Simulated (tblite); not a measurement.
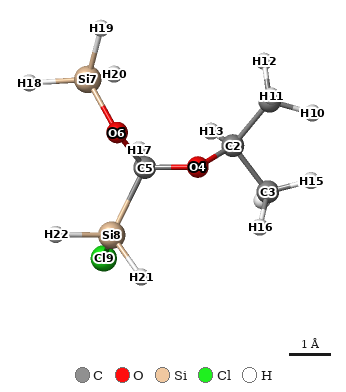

Starting structure of C₄H₁₃ClO₂Si₂. Style: ball-and-stick. Shown face on.

Level of theory: tblite, GFN2-xTB geometry optimisation, gas phase.

```xyz
22

C    -1.5461   -0.5510    1.9944
C    -1.0944   -0.4810    0.5701
C    -2.2971   -0.7032   -0.2965
O    -0.5307    0.7051    0.1538
C     0.6892    0.6302   -0.4086
O     1.6065    1.2655    0.4151
Si    2.7986    0.1957    1.0177
Si    0.8222    1.3039   -2.1299
Cl    0.8720   -0.3850   -3.4151
H    -2.6185   -0.8852    1.9951
H    -1.5800    0.4376    2.5089
H    -1.0302   -1.3004    2.6295
H    -0.4272   -1.3512    0.3781
H    -2.2007   -1.6208   -0.9144
H    -3.1886   -0.7859    0.3702
H    -2.4650    0.1986   -0.9001
H     1.0232   -0.4422   -0.4372
H     4.1055    0.3626    0.4215
H     2.9331    0.4009    2.4781
H     2.3011   -1.1935    0.8794
H    -0.2668    2.2027   -2.5206
H     2.0834    2.0158   -2.3934
```

Predict the outcome.

Answer. The largest move after the best rigid fit is that of H12, 1.54 Å. Largest moves by element: H 1.54 Å, Cl 0.91 Å, O 0.74 Å, C 0.46 Å, Si 0.30 Å. Near-neighbour distances that change, for instance: Si8–Cl9 2.123 → 2.002 Å, O6–Si7 1.711 → 1.615 Å, C5–Si8 1.853 → 1.916 Å, C2–O4 1.378 → 1.429 Å. Among the angles between lasting bonds that change: C5–O6–Si7 112.6° → 129.3°, O4–C5–Si8 115.7° → 101.7°, O6–Si7–H19 108.9° → 99.6°. Among other motions, groups turn about C2–C3 by about 60°, C1–C2 by about 50°, O4–C5 by about 45°. After 110 geometry steps the energy has fallen by 35.5 kcal/mol.

Step by step:

```json
{"step": "0", "E − E(0), kcal/mol": "0.00"}
{"step": "1", "E − E(0), kcal/mol": "-9.52"}
{"step": "2", "E − E(0), kcal/mol": "-13.22"}
{"step": "3", "E − E(0), kcal/mol": "-15.07"}
{"step": "4", "E − E(0), kcal/mol": "-17.38"}
{"step": "5", "E − E(0), kcal/mol": "-18.82"}
{"step": "6", "E − E(0), kcal/mol": "-20.08"}
{"step": "7", "E − E(0), kcal/mol": "-20.67"}
{"step": "8", "E − E(0), kcal/mol": "-21.10"}
{"step": "9", "E − E(0), kcal/mol": "-21.45"}
{"step": "10", "E − E(0), kcal/mol": "-21.90"}
{"step": "15", "E − E(0), kcal/mol": "-23.92"}
{"step": "21", "E − E(0), kcal/mol": "-25.55"}
{"step": "26", "E − E(0), kcal/mol": "-26.90"}
{"step": "31", "E − E(0), kcal/mol": "-28.37"}
{"step": "36", "E − E(0), kcal/mol": "-29.12"}
{"step": "42", "E − E(0), kcal/mol": "-31.05"}
{"step": "47", "E − E(0), kcal/mol": "-32.66"}
{"step": "52", "E − E(0), kcal/mol": "-33.89"}
{"step": "57", "E − E(0), kcal/mol": "-34.59"}
{"step": "63", "E − E(0), kcal/mol": "-34.94"}
{"step": "68", "E − E(0), kcal/mol": "-35.19"}
{"step": "73", "E − E(0), kcal/mol": "-35.34"}
{"step": "78", "E − E(0), kcal/mol": "-35.44"}
{"step": "84", "E − E(0), kcal/mol": "-35.46"}
{"step": "89", "E − E(0), kcal/mol": "-35.47"}
{"step": "94", "E − E(0), kcal/mol": "-35.48"}
{"step": "99", "E − E(0), kcal/mol": "-35.51"}
{"step": "105", "E − E(0), kcal/mol": "-35.52"}
{"step": "110", "E − E(0), kcal/mol": "-35.53"}
```

The structure at the end:

```xyz
22

C    -1.4083   -0.1612    1.8307
C    -1.2883   -0.6619    0.3931
C    -2.6593   -0.9304   -0.2193
O    -0.6350    0.3030   -0.4347
C     0.7419    0.2008   -0.5572
O     1.3877    0.5913    0.6220
Si    2.8169    0.1211    1.2093
Si    1.0907    1.3875   -2.0209
Cl    0.5291    0.4130   -3.6771
H    -1.8856   -0.9186    2.4477
H    -2.0072    0.7462    1.8517
H    -0.4249    0.0611    2.2362
H    -0.6892   -1.5872    0.3769
H    -2.5513   -1.2733   -1.2451
H    -3.1814   -1.6888    0.3575
H    -3.2448   -0.0150   -0.2201
H     1.0245   -0.8476   -0.7713
H     3.9097    0.5366    0.3249
H     2.7932    0.8130    2.4864
H     2.8758   -1.3388    1.3457
H     0.2767    2.5786   -1.8336
H     2.5186    1.6898   -2.1066
```

The end point in the same view:

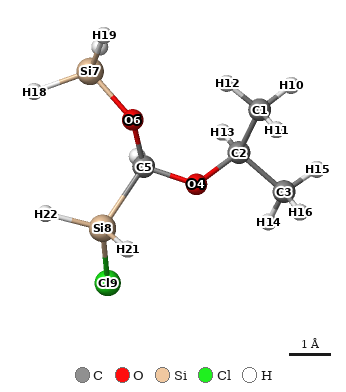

The GFN2-xTB geometry optimisation behind this (22 atoms in its input) took 2.5 s of wall time on one thread of Intel Xeon at 2.7 GHz, with a peak memory of 0.18 GiB. The host was shared with other jobs, which can slow a run.
